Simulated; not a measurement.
# GaN (honeycomb monolayer): band edges against the vacuum level, part 2 of 2

Wanted: ionisation potential and electron affinity of GaN (honeycomb monolayer) from density functionals and G0W0.

Density functionals and G0W0, plane waves, PAW, Coulomb interaction cut off across the vacuum. Known limits of the many-body steps: not at the basis limit; coarse mesh for a sheet; no spin-orbit coupling.

So far. Step 6 (G0W0@PBE, 98 bands, 9×9×1 mesh): The gap on the mesh goes from 2.16 eV to 4.03 eV, a correction of +1.87 eV. Between the two edge states, bare exchange in place of the xc potential would open the gap by 7.77 eV, and correlation takes back 5.90 eV. Step 7 (G0W0@PBE, 261 bands, 9×9×1 mesh): Against the run with 9×9×1 mesh, 89 empty bands, screening to 33 eV, PAW set soft_1 files, the gap moves by +0.10 eV.

### 8. G0W0@PBE, 552 bands, 9×9×1 mesh

Level of this step: G0W0 on PBE, plane waves, PAW; PAW set soft_1.

input.yaml reads:

```yaml
crystal:
  lattice:
    - [3.2121602344, 0.0, 0.0]
    - [-1.6060801172, 2.781812364, 0.0]
    - [0.0, 0.0, 23.2]
  atoms:
    - { symbol: Ga, position: [0.3333333333, 0.6666666667, 0.4999998985] }
    - { symbol: "N", position: [0.6666666667, 0.3333333333, 0.5000001015] }
  periodic: [true, true, false]
kpoints:
  mp_grid: { grid: [9, 9, 1] }
hamiltonian:
  xc: pbe
  pseudopotentials: { kind: paw, paw: { folder: soft_1 } }
scf:
  occupations: { method: fixed }
  convergence: { dr2_threshold: 1.0e-10 }
gw:
  n_empty_bands: 543
  ecut_chi: 110.0
  qp_bands: [v2, c2]
  qp_kpoints: band_edges
  screening: { model: contour_deformation }
```

On the command line:

```sh
$ dft run input.yaml --threads 3 --pin off --max-ram 92160MiB --backend cuda --events-out ev --progress --plain --runs-dir out --devices 1 --max-vram 13GiB
```

Numbers of over 12 decimals in the logs are rounded to 6 here.

What it wrote:

```text
[...]
GPUs: using 1 of 1 available (devices: 1).
[...]
GPU FFT provider: cuFFT
GPU libraries: cuBLAS 13.8.2, cuFFT 12.4.0, cuSOLVER 12.3.4
Crystal: 2 atoms, lattice volume = 207.307 Å³
Basis set: ecut = 420 eV, 4085 PW (Γ)
Bands: 13, of which v1, the nominal top of the filled ones, is band 9 counted from 1 (8 counted from 0)
Symmetry: 12 space group operations
[...]
1    11     -0.3595    -2.5770    -1.5535    -4.7098  0.8664     0.2252     0.2197  root
[...]
11     8     -9.5341   -20.0918     3.6091   -15.2597  0.7036   -10.8335   -10.7572  root
    11     9     -5.2940   -21.0769     2.8851   -17.0944  0.7359    -6.4244    -6.3913  root
    11    10     -0.2256    -5.2395    -3.5395    -9.6559  0.7979     0.6709     0.6512  root
    11    11      2.0871    -9.4951    -4.5185   -15.3101  0.7318     3.4640     3.3836  root
[key lines of the parts left out:]
SCF converged after 12 iterations
Free energy (F): -4167.211753 eV
Fermi energy:    -5.293962 eV
```

The job ended after 31 s (1 × NVIDIA H100 80GB HBM3 (shared by 6 runs) with 3 threads of AMD EPYC 7R13 (Zen 3), shared host; peak memory 2.3 GiB; 52 s of CPU time).

Numbers from this step:

```yaml
bands_summed: 552
plane_waves_in_the_screening_matrix: 549
g0w0_gap_on_the_mesh: 4.248 eV
k_of_the_valence_top: 0.3333, 0.3333, 0
k_of_the_conduction_bottom: 0, 0, 0
starting_gap_on_the_mesh: 2.156 eV
least_direct_g0w0_gap_on_the_computed_points: 4.551 eV
```

Against the run with 9×9×1 mesh, 252 empty bands, screening to 66 eV, PAW set soft_1 files, the gap moves by +0.12 eV.

### 9. G0W0@PBE, 1006 bands, 9×9×1 mesh

Edit input.yaml of step 8 so:

```diff
@@ -16,6 +16,5 @@
   occupations: { method: fixed }
-  convergence: { dr2_threshold: 1.0e-10 }
 gw:
-  n_empty_bands: 543
-  ecut_chi: 110.0
+  n_empty_bands: 997
+  ecut_chi: 165.0
   qp_bands: [v2, c2]
```

What it wrote:

```text
[...]
GPUs: using 1 of 1 available (devices: 1).
[...]
GPU FFT provider: cuFFT
GPU libraries: cuBLAS 13.8.2, cuFFT 12.4.0, cuSOLVER 12.3.4
Crystal: 2 atoms, lattice volume = 207.307 Å³
Basis set: ecut = 420 eV, 4085 PW (Γ)
Bands: 13, of which v1, the nominal top of the filled ones, is band 9 counted from 1 (8 counted from 0)
Symmetry: 12 space group operations
[...]
1    11     -0.3594    -2.5768    -1.5994    -4.7094  0.8660     0.1783     0.1738  root
[...]
11     8     -9.5338   -20.0918     3.4913   -15.2597  0.7020   -10.9689   -10.8746  root
    11     9     -5.2936   -21.0767     2.7423   -17.0944  0.7330    -6.5773    -6.5336  root
    11    10     -0.2254    -5.2396    -3.5935    -9.6559  0.7980     0.6138     0.5973  root
    11    11      2.0874    -9.4951    -4.6384   -15.3099  0.7298     3.3237     3.2639  root
[key lines of the parts left out:]
SCF converged after 9 iterations
Free energy (F): -4167.211753 eV
Fermi energy:    -5.293605 eV
```

It took 2.1 min on 1 × NVIDIA H100 80GB HBM3 (shared by 6 runs) with 3 threads; peak memory 4.4 GiB.

This step gave:

```yaml
bands_summed: 1006
plane_waves_in_the_screening_matrix: 1015
g0w0_gap_on_the_mesh: 4.298 eV
k_of_the_valence_top: 0.3333, 0.3333, 0
k_of_the_conduction_bottom: 0, 0, 0
starting_gap_on_the_mesh: 2.155 eV
least_direct_g0w0_gap_on_the_computed_points: 4.627 eV
```

Against the run with 9×9×1 mesh, 543 empty bands, screening to 110 eV, PAW set soft_1 files, the gap moves by +0.05 eV.

### 10. Edges on one scale

Energies in eV below the vacuum level of the top face. Times are wall times on 1 × NVIDIA H100 80GB HBM3 (shared by 6 runs) with 3 threads of AMD EPYC 7R13 (Zen 3), shared host, good to a factor of about two.

```tsv
level	mesh	ionisation potential	electron affinity	difference	time
PBE	9×9×1	5.29	3.14	2.16	8.6 s
r2SCAN	9×9×1	5.54	2.96	2.58	10 s
HSE06	9×9×1	6.00	2.60	3.41	17 s
PBE0	9×9×1	6.40	2.27	4.13	20 s
G0W0@PBE, 98 bands	9×9×1	6.01	1.99	4.03	16 s
G0W0@PBE, 261 bands	9×9×1	6.19	2.06	4.13	21 s
G0W0@PBE, 552 bands	9×9×1	6.39	2.14	4.25	31 s
G0W0@PBE, 1006 bands	9×9×1	6.53	2.24	4.30	2.1 min
```

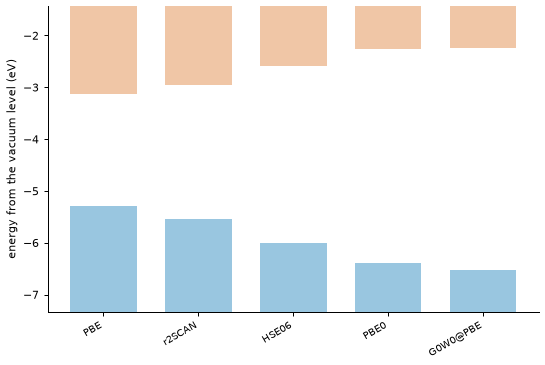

Valence (lower) and conduction (upper) bands against the vacuum level.

### 11. Results

```json
{
 "PBE": "IP 5.29 eV, EA 3.14 eV",
 "r2SCAN": "IP 5.54 eV, EA 2.96 eV",
 "HSE06": "IP 6.00 eV, EA 2.60 eV",
 "PBE0": "IP 6.40 eV, EA 2.27 eV",
 "G0W0@PBE, 1006 bands (short of the band limit)": "IP 6.53 eV, EA 2.24 eV",
 "estimated G0W0 limit": "IP 6.71 eV, EA 2.35 eV",
 "known limits": "not at the basis limit; coarse mesh for a sheet; no spin-orbit coupling"
}
```

From 98 to 1006 bands the ionisation potential grows by +0.52 eV while the gap changes by +0.27 eV. A line in one over the bands estimates limits of 6.71 eV and 2.35 eV; the pair below gives 6.57 eV for the first, so the estimate is still climbing and is likely low. Against PBE, G0W0 at that limit moves the valence edge by −1.41 eV and the conduction edge by +0.79 eV. Absolute G0W0 levels, the valence edge above all, usually converge more slowly with bands than the gap, and all values hold for this one mesh. The mesh in the plane is coarse for a sheet; gap and any exciton binding can still move on denser ones. The many-body steps are scalar-relativistic: spin-orbit coupling is not in them.

[Paths, hosts, dates, memory and timing lines, banners, echoed tables and standing remarks are left out of the program output.]

[Logs are printed without paths, hosts, clocks, repeated set-up lines and the standing remarks that a program may print on its own settings, such as how far it seeks lower states.]

[Runs of the session that timed out or met a known fault of the program may be left out.]

[Cells called generated may have been cut or substituted from an entry of the Crystallography Open Database or the Materials Project.]

[Hosts, paths, dates, database ids (printed as entryN), source tags and the programs' standing remarks are cut or masked in the printed files.]
